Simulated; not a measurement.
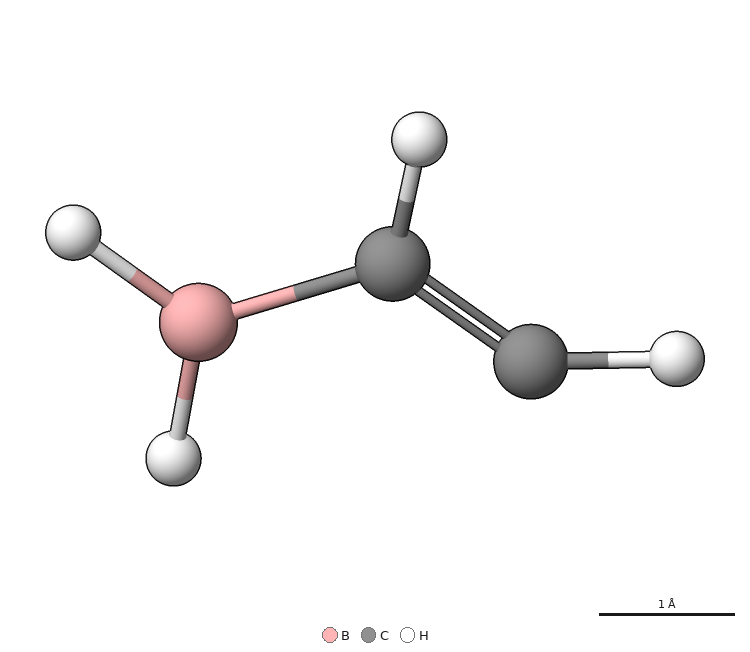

A ball-and-stick model of a molecule. Double and triple bonds are drawn as two and three sticks.

Charge 0, doublet. Computed geometry: PBE0-D4/def2-TZVP optimisation. No frequency run is at hand to confirm it as a minimum.

Count the atoms of each element.

Answer. C2H4B, 7 atoms: 2 carbon, 4 hydrogen and 1 boron.

How many sets of symmetry-equivalent atoms are there?

Answer. 7: 1 B, 1 C, 1 C, 1 H, 1 H, 1 H, 1 H.

Count the bonded pairs by element.

Answer. 2 B–H, 2 C–H, 1 C–B, 1 C–C.

What is the point group of this geometry?

Answer. Cs.

Describe its rings.

Answer. It has no ring.

The parts below concern this one geometry. Atoms keep their numbers from picture to picture.

Electronic properties

No frequency run is at hand to confirm it as a minimum. Method: UKS PBE0-D4/def2-TZVPP.

Predict the main results.

- HOMO energy (Kohn–Sham orbital): −7.06 eV
- ⟨S²⟩ of the determinant: 0.765
- dispersion correction: −6.8 kJ/mol

Dipole moment

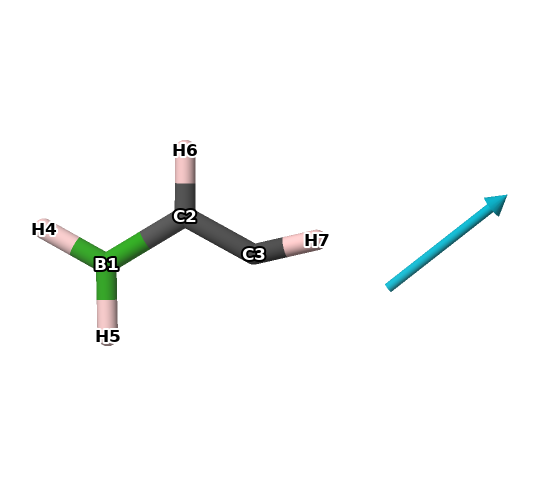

The arrow beside the molecule shows the direction of the dipole moment, from the negative to the positive end (its length means nothing). No frequency run is at hand to confirm it as a minimum. Properties computed with UKS PBE0-D4/def2-TZVP.

Estimate the dipole moment.

Answer. 1.53 D; it points from the side of H5 to the side of H7 (the outermost atoms at the two ends).

Charges

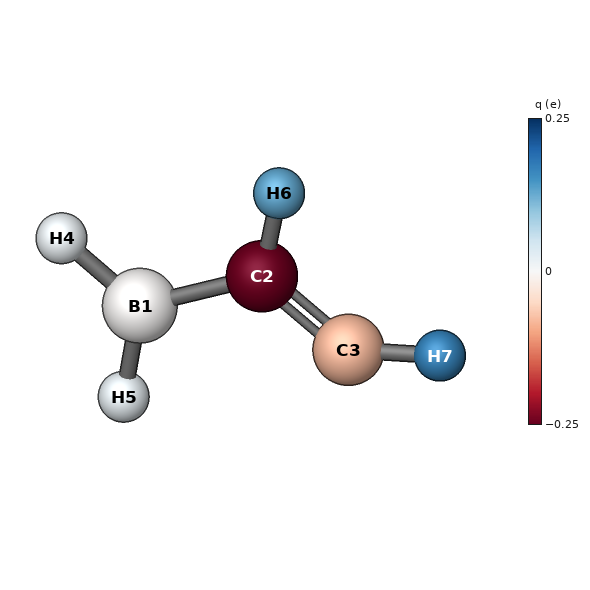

Atoms are coloured by their Mulliken charges. No frequency run is at hand to confirm it as a minimum. Properties computed with UKS PBE0-D4/def2-TZVP.

List the Mulliken charges.

| atom | value (e) |
| --- | --- |
| B1 | 0.00 |
| C2 | −0.24 |
| C3 | −0.08 |
| H4 | 0.01 |
| H5 | 0.02 |
| H6 | 0.13 |
| H7 | 0.16 |

Mulliken values depend strongly on the basis set and can even reverse the polarity of a bond.

Wall time of the runs with 7 atoms in the input: PBE0-D4/def2-TZVPP, 2.5 s; PBE0-D4/def2-TZVP relaxation, 13 s. They ran on 2 threads of Arm Neoverse V1. Launch command: `dft run in.yaml --threads 2 --pin off --events-out ev --progress --plain --max-ram 4352MiB`. The times give a sense of scale, and aren't a controlled comparison. The hosts were shared, so the times are rough. The program was a development build.
